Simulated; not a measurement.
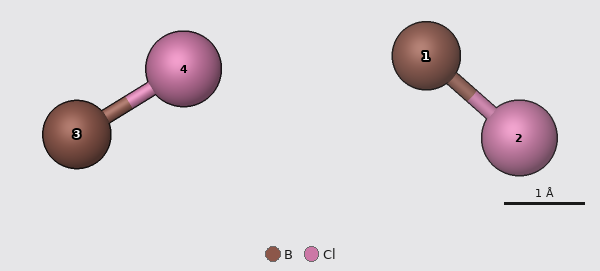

*The structure (ball-and-stick view, seen on its broad side; atoms are numbered from 1 in the order of the input).*

Bond lengths as drawn: B–Cl 1.58 Å.

Single-point calculation of B₂Cl₂

System: B₂Cl₂, SMILES [B]Cl.[B]Cl.
Method: CAM-B3LYP/def2-SVPD, RKS.

## Input
```yaml
crystal:
  periodic: [false, false, false]
  atoms:
    - {symbol: B, position_ang: [0.106420, -1.828070, -0.044700]}
    - {symbol: Cl, position_ang: [-0.398500, -2.712300, 1.163040]}
    - {symbol: B, position_ang: [0.006840, 2.694550, -0.281340]}
    - {symbol: Cl, position_ang: [0.242590, 1.182830, -0.673690]}
basis:
  gaussian: {orbitals: def2-SVPD}
hamiltonian: {xc: {name: CAM-B3LYP}}
```

Hardware: 1 thread of Intel Xeon @ 2.50GHz (Skylake/Cascade Lake), 189 GiB of memory available, shared host.

Launched with:
```bash
dft run run.yaml --threads 1 --pin off --max-ram 2610MiB --events-out events.jsonl --progress --plain --runs-dir runs
```

## What the program printed
```
Functional definition: CAM-B3LYP
  name "CAM-B3LYP"
  parameter alpha = 0.19
  parameter beta = 0.46
  parameter omega = 0.33/bohr
  parameter ac = 0.81
  exchange = (1 - alpha - beta)*b88_x + beta*b88_x_sr(omega) + alpha*exact_x + beta*exact_x_lr(omega)
  correlation = (1 - ac)*vwn5_c + ac*lyp_c
870 factors; their error is unknown
323 factors; integrals over basis functions are off by at most 3.6e-5 eV
mean field evaluation 1: about -26383.9749 eV, gradient 8.8e0 eV
mean field evaluation 2: about -26384.2381 eV, gradient 3.3e0 eV
mean field evaluation 4: about -26384.2750 eV, gradient 4.2e-1 eV
mean field evaluation 8: about -26384.3849 eV, gradient 6.4e-3 eV
mean field -26384.38491454 eV, -969.6082616308 hartree, gradient 3.6e-5 eV, S^2 0.000000; 0 other end points of the search recorded, 0 dependent functions left out
reference -26384.38503429 eV, -969.6082660315 hartree; 22, 22 occupied and 72, 72 virtual orbitals, 870 factors
Total energy: -26384.38503429 eV, -969.6082660315 hartree
```

## Results in brief

| quantity | value |
| --- | --- |
| outcome | converged |
| total energy | −969.608266 hartree |
| basis functions | 94 |
| SCF solution under orbital rotations | stable |
| wall time | 4.5 s |
| peak memory | 0.2 GiB |
